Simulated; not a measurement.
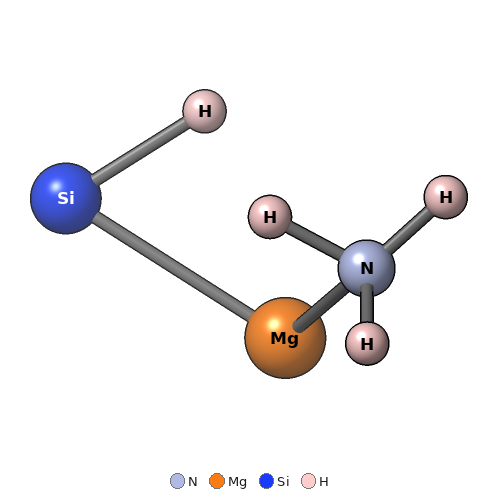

Charge −1, singlet. The computed structure is the end point of a PBE0-D4/def2-TZVPD optimisation. No frequency run is at hand to confirm it as a minimum. Properties computed with RKS PBE0-D4/def2-TZVPD.

Question: Estimate the dispersion correction.

Answer: −11.9 kJ/mol.

Timing: the PBE0-D4/def2-TZVPD run behind this (7 atoms in its input) took 33 s of wall time on 2 threads of Arm Neoverse V2. The host was shared, so the time is rough. The program was a development build.
